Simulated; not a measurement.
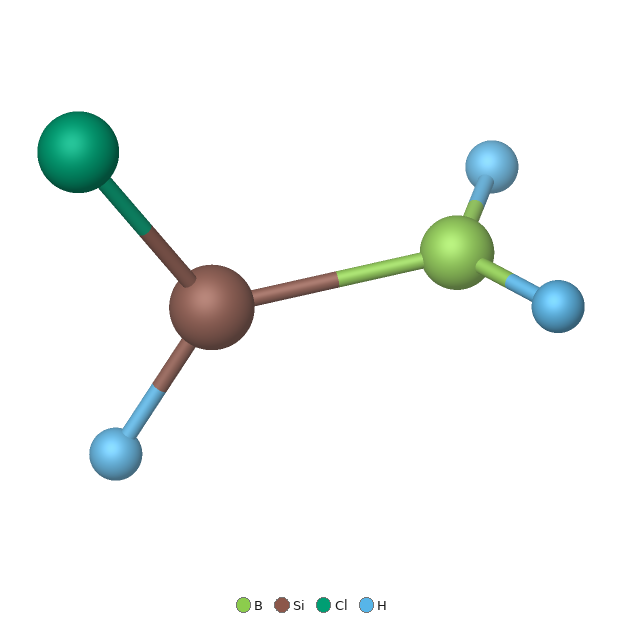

State: charge +1, singlet. The geometry was computed by an optimisation with PBE0-D4/def2-TZVP. No frequency run is at hand to confirm it as a minimum. Properties computed with RKS PBE0-D4/def2-TZVPP.

Estimate the HOMO energy (Kohn–Sham orbital).

−14.76 eV.

Estimate the LUMO energy (Kohn–Sham orbital).

−8.83 eV.

Cost: a run of the PBE0-D4/def2-TZVPP calculation behind this (6 atoms in its input) took 6 s on 2 threads of AMD EPYC 7R43. The host was shared, and the program was a development build.
